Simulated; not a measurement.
# Sb: electron bands

A single layer of Sb with a hexagonal cell, 1.6 Å from its lowest to its highest nuclei; a = 4.013 Å in the plane. The plot shows bands computed with PBEsol (a plane-wave cutoff of 420 eV and 6 × 6 × 1 k-points). Dots are the computed points. Zero is the top of the valence band.

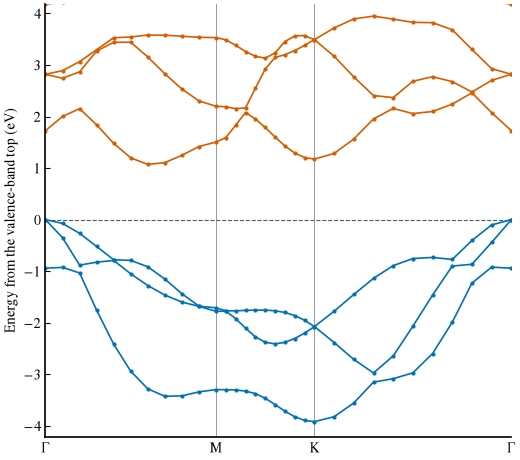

**Where on the path is the highest filled state?** At Γ.

**Where does the lowest empty state lie?** Between M and Γ (about 40 % of the way from M).

**Is the gap on this path direct, and how large is it?** Indirect, 1.07 eV; the smallest vertical gap is 1.73 eV.

Gaps from PBEsol tend to fall short of measured ones, often by a third or more. Spin–orbit coupling is left out.

Run time: 1.3 s on 8 threads of Arm Neoverse V2, shared host (SCF and bands, PBEsol, Sb, 2 atoms, k-mesh 6×6×1, cutoff 420 eV).
